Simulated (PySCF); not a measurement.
Run report: CH6GeO3, geometry relaxation

System: CH6GeO3, SMILES [CH3][Ge]([OH])([OH])[OH].
Method: PBE0-D3(BJ)/def2-SVP geometry optimisation, gas phase (PySCF 2.14.0).

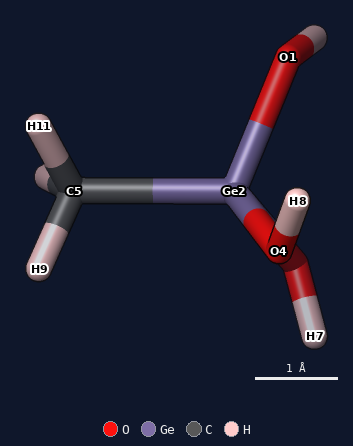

**Figure 1.** The structure as given in the input (stick view, seen on its broad side; atoms are numbered from 1 in the order of the input). Sticks mark near contacts. Bond lengths as drawn: C–Ge 1.97 Å, C–H 1.09 to 1.10 Å, Ge–O 1.71 to 1.77 Å and H–O 0.93 to 0.96 Å.

## Input file
```
{"job": {"xc": "PBE0", "basis": "def2-SVP", "d3": "d3bj", "grid": 2, "kind": "geom", "shake": 0.01}, "charge": 0, "multiplicity": 1}
O      0.134402    -1.844726    -0.627513
Ge    -0.109123    -0.110734    -0.359603
O      0.809536     0.714487    -1.594228
O     -1.750247     0.242339    -0.698024
C      0.420761     0.429140     1.458971
H      0.922932    -2.045283    -1.077780
H      0.405846     1.472045    -1.972155
H     -2.355945    -0.498931    -0.593171
H     -0.003085     1.410701     1.724746
H      1.501217     0.495996     1.549723
H      0.056394    -0.293535     2.199334
```

The first line tells a small driver script what to run in PySCF; the rest is the geometry in Å.

Machine: 1 CPU thread, shared host.

Run as:
```bash
OMP_NUM_THREADS=1 python <driver script> task.json out
```

## Output
```
step   0  E = -2343.46185856  max force = 0.033311
step   1  E = -2343.46715630  max force = 0.015933
step   2  E = -2343.46816736  max force = 0.004184
step   3  E = -2343.46869022  max force = 0.005302
step   4  E = -2343.46921308  max force = 0.009733
step   5  E = -2343.46961549  max force = 0.006989
step   6  E = -2343.46975002  max force = 0.001987
step   7  E = -2343.46976933  max force = 0.000205
step   8  E = -2343.46977113  max force = 0.000284
optimisation converged
```

## Trajectory as extended XYZ (Å, eV, eV/Å), 9 frames, from step=0 to step=8
```
11
Properties=species:S:1:pos:R:3:forces:R:3 step=0 energy=-63768.84526
O     0.1344   -1.8447   -0.6275   -1.6831   0.4640   1.0852
Ge   -0.1091   -0.1107   -0.3596    1.4573  -0.3400   1.1471
O     0.8095    0.7145   -1.5942    1.1601  -0.8500   0.2122
O    -1.7503    0.2423   -0.6980   -1.7129   0.2557  -0.1778
C     0.4208    0.4291    1.4590   -0.5720  -0.0195  -0.3842
H     0.9229   -2.0453   -1.0778    1.6451  -0.3921  -1.0101
H     0.4058    1.4721   -1.9722   -0.7058   1.0697  -0.5456
H    -2.3559   -0.4989   -0.5932    0.0163   0.0270  -0.0595
H    -0.0031    1.4107    1.7248   -0.0273  -0.0326  -0.1775
H     1.5012    0.4960    1.5497    0.4707  -0.0288  -0.0688
H     0.0564   -0.2935    2.1993   -0.0485  -0.1534  -0.0211
11
Properties=species:S:1:pos:R:3:forces:R:3 step=1 energy=-63768.98941
O     0.1063   -1.8399   -0.6109    0.1333  -0.0777   0.0158
Ge   -0.1172   -0.0991   -0.4175   -0.6833   0.4394  -0.4683
O     0.8817    0.6870   -1.6735   -0.2137  -0.1174   0.3001
O    -1.8427    0.2658   -0.8045    0.8193  -0.0465   0.2314
C     0.3215    0.5075    1.3530    0.1679  -0.0278   0.1240
H     0.8712   -2.0406   -1.1647   -0.1180   0.0139  -0.0272
H     0.4013    1.3996   -2.1125   -0.0070  -0.0977  -0.0135
H    -2.3713   -0.5372   -0.8487    0.0174  -0.0987  -0.0781
H    -0.1239    1.4924    1.5470   -0.0262   0.0157  -0.0452
H     1.4153    0.5827    1.4592   -0.0774  -0.0059  -0.0099
H    -0.0572   -0.2074    2.0979   -0.0122   0.0026  -0.0290
11
Properties=species:S:1:pos:R:3:forces:R:3 step=2 energy=-63769.01693
O     0.1028   -1.8344   -0.6087    0.0560  -0.0568   0.0771
Ge   -0.1200   -0.0918   -0.4094   -0.2152   0.1418  -0.0823
O     0.8702    0.6827   -1.6597    0.0181   0.0401   0.0694
O    -1.8194    0.2682   -0.7975    0.1890  -0.0529   0.1281
C     0.3254    0.5114    1.3636    0.0547  -0.0350   0.0252
H     0.8426   -2.0338   -1.1937   -0.0639   0.0152  -0.0549
H     0.3777    1.3727   -2.1184   -0.0099  -0.0539  -0.0521
H    -2.3319   -0.5442   -0.8777    0.0022  -0.0041  -0.0846
H    -0.1208    1.4980    1.5501   -0.0098   0.0010  -0.0192
H     1.4171    0.5843    1.4701   -0.0105  -0.0006  -0.0016
H    -0.0586   -0.2024    2.1059   -0.0108   0.0052  -0.0051
11
Properties=species:S:1:pos:R:3:forces:R:3 step=3 energy=-63769.03115
O     0.1051   -1.8268   -0.5953    0.0148  -0.0207   0.1029
Ge   -0.1208   -0.0819   -0.3946    0.1695  -0.0887   0.1086
O     0.8645    0.6880   -1.6447    0.1250   0.1005  -0.0242
O    -1.8055    0.2642   -0.7809   -0.2726   0.0075   0.0326
C     0.3323    0.5144    1.3793   -0.0256  -0.0133  -0.0388
H     0.8009   -2.0208   -1.2325   -0.0230   0.0102  -0.0708
H     0.3564    1.3359   -2.1447   -0.0234  -0.0378  -0.0531
H    -2.2991   -0.5514   -0.9272    0.0154   0.0395  -0.0681
H    -0.1162    1.5011    1.5604    0.0073  -0.0010   0.0099
H     1.4229    0.5870    1.4850    0.0186   0.0011  -0.0009
H    -0.0554   -0.1989    2.1198   -0.0059   0.0026   0.0018
11
Properties=species:S:1:pos:R:3:forces:R:3 step=4 energy=-63769.04538
O     0.1193   -1.8170   -0.5735   -0.0096   0.0179   0.0963
Ge   -0.1190   -0.0707   -0.3719    0.3887  -0.2534   0.1834
O     0.8614    0.7022   -1.6226    0.1583   0.1157  -0.0682
O    -1.8003    0.2564   -0.7530   -0.5005   0.0808  -0.0413
C     0.3418    0.5181    1.4004   -0.0946   0.0220  -0.0726
H     0.7395   -2.0004   -1.2869    0.0063   0.0045  -0.0645
H     0.3296    1.2749   -2.1853   -0.0346  -0.0198  -0.0415
H    -2.2624   -0.5521   -1.0046    0.0263   0.0423  -0.0288
H    -0.1099    1.5038    1.5808    0.0216  -0.0055   0.0300
H     1.4318    0.5926    1.5029    0.0349  -0.0018  -0.0021
H    -0.0467   -0.1970    2.1383    0.0032  -0.0027   0.0093
11
Properties=species:S:1:pos:R:3:forces:R:3 step=5 energy=-63769.05633
O     0.1451   -1.8084   -0.5524   -0.0177   0.0450   0.0454
Ge   -0.1142   -0.0635   -0.3496    0.3136  -0.2466   0.1113
O     0.8594    0.7239   -1.6012    0.0958   0.0733  -0.0504
O    -1.8057    0.2489   -0.7206   -0.3594   0.0972  -0.0532
C     0.3497    0.5204    1.4196   -0.1027   0.0409  -0.0547
H     0.6749   -1.9799   -1.3386    0.0217  -0.0070  -0.0278
H     0.3055    1.2032   -2.2266   -0.0277   0.0001  -0.0169
H    -2.2308   -0.5368   -1.0835    0.0122   0.0147   0.0094
H    -0.1051    1.5035    1.6064    0.0218  -0.0064   0.0260
H     1.4400    0.5991    1.5159    0.0295  -0.0053   0.0001
H    -0.0338   -0.1995    2.1552    0.0128  -0.0058   0.0109
11
Properties=species:S:1:pos:R:3:forces:R:3 step=6 energy=-63769.05999
O     0.1532   -1.8098   -0.5494   -0.0095   0.0327   0.0081
Ge   -0.1110   -0.0666   -0.3481    0.0954  -0.1022   0.0170
O     0.8620    0.7299   -1.5992    0.0236   0.0227  -0.0074
O    -1.8127    0.2536   -0.7138   -0.0891   0.0487  -0.0133
C     0.3491    0.5196    1.4198   -0.0445   0.0219  -0.0150
H     0.6721   -1.9806   -1.3436    0.0079  -0.0055  -0.0042
H     0.3021    1.1923   -2.2327   -0.0153  -0.0028  -0.0033
H    -2.2358   -0.5261   -1.0908    0.0027  -0.0039   0.0045
H    -0.1038    1.5022    1.6118    0.0086  -0.0032   0.0064
H     1.4403    0.5982    1.5143    0.0099  -0.0045   0.0020
H    -0.0305   -0.2018    2.1562    0.0102  -0.0040   0.0051
11
Properties=species:S:1:pos:R:3:forces:R:3 step=7 energy=-63769.06052
O     0.1537   -1.8113   -0.5507   -0.0027   0.0059  -0.0053
Ge   -0.1091   -0.0694   -0.3493    0.0008  -0.0103  -0.0030
O     0.8630    0.7309   -1.6002    0.0008   0.0055   0.0035
O    -1.8137    0.2596   -0.7132    0.0106   0.0103  -0.0013
C     0.3483    0.5185    1.4185   -0.0054   0.0024   0.0011
H     0.6763   -1.9835   -1.3425   -0.0009  -0.0024   0.0029
H     0.2992    1.1916   -2.2317   -0.0067  -0.0054   0.0003
H    -2.2403   -0.5197   -1.0871   -0.0013  -0.0027   0.0014
H    -0.1031    1.5012    1.6120    0.0002  -0.0004  -0.0025
H     1.4400    0.5960    1.5131    0.0004  -0.0013   0.0019
H    -0.0295   -0.2032    2.1558    0.0043  -0.0015   0.0008
11
Properties=species:S:1:pos:R:3:forces:R:3 step=8 energy=-63769.06057
O     0.1529   -1.8116   -0.5517   -0.0029  -0.0003  -0.0045
Ge   -0.1082   -0.0698   -0.3494   -0.0079   0.0034  -0.0012
O     0.8628    0.7315   -1.6004    0.0002   0.0044   0.0029
O    -1.8126    0.2625   -0.7129    0.0146   0.0007  -0.0023
C     0.3489    0.5177    1.4187    0.0031  -0.0024   0.0024
H     0.6755   -1.9845   -1.3432   -0.0013  -0.0012   0.0025
H     0.2965    1.1897   -2.2317   -0.0034  -0.0043  -0.0005
H    -2.2405   -0.5162   -1.0864   -0.0021   0.0001   0.0023
H    -0.1024    1.5005    1.6120   -0.0011  -0.0001  -0.0023
H     1.4406    0.5951    1.5136   -0.0007   0.0003   0.0009
H    -0.0285   -0.2041    2.1560    0.0015  -0.0005  -0.0002
```

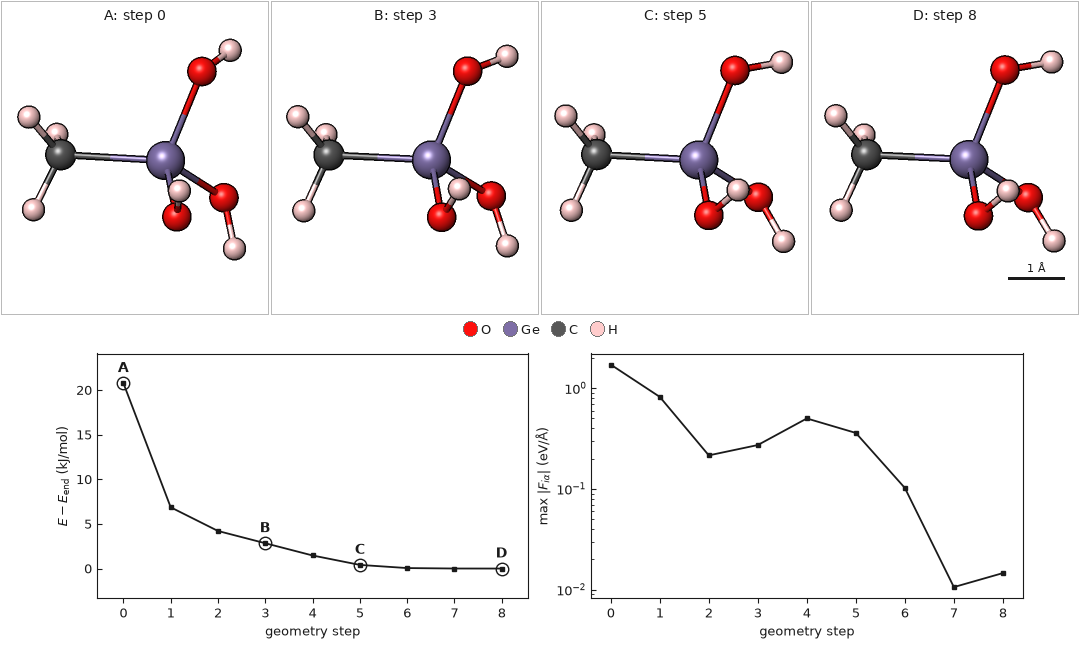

**Figure 2.** Frames of the relaxation (ball-and-stick view, seen at a tilt) above the curves, on which the letters mark them (steps are counted from 0).

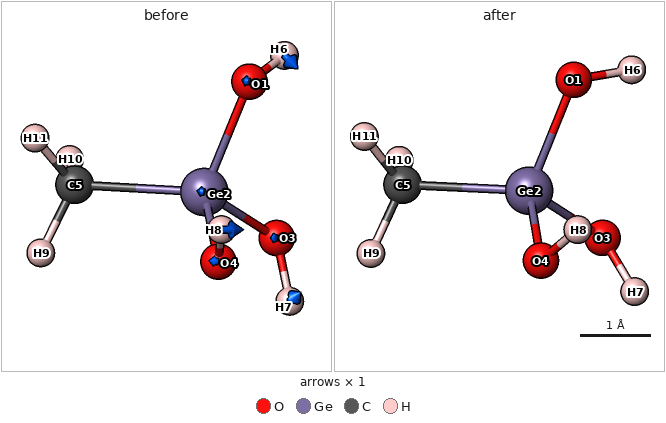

**Figure 3.** Before (left) and after (right) the relaxation, at one scale (ball-and-stick view, seen at a tilt). The blue arrows give the displacements, at true length. The energy falls by 20.8 kJ/mol in 8 geometry steps. Largest force component: 1.7 eV/Å at the start, 0.015 eV/Å at the end. The largest move after the best rigid fit is that of H8, 0.36 Å. By element the largest moves are H 0.36 Å, O 0.16 Å, Ge 0.13 Å, C 0.08 Å. Among the contacts that change: Ge2–O4 1.712 → 1.774 Å, Ge2–C5 1.970 → 1.918 Å, O1–H6 0.930 → 0.964 Å, Ge2–O3 1.746 → 1.775 Å. Among the angles that change: Ge2–O3–H7 116.1° → 110.8°, Ge2–O4–H8 115.0° → 110.8°, Ge2–O1–H6 113.6° → 110.5°. (Atoms are counted from 1 in the order of the input.)

## Key numbers

| quantity | value |
| --- | --- |
| outcome | converged |
| total energy | −2343.469771 hartree |
| dipole moment | 0.62 D |
| point group | C1 |
| wall time | 56 s |
| peak memory | 0.63 GiB |

Hardware used: one thread of Intel Xeon 6975P-C. The machine was shared with other jobs.
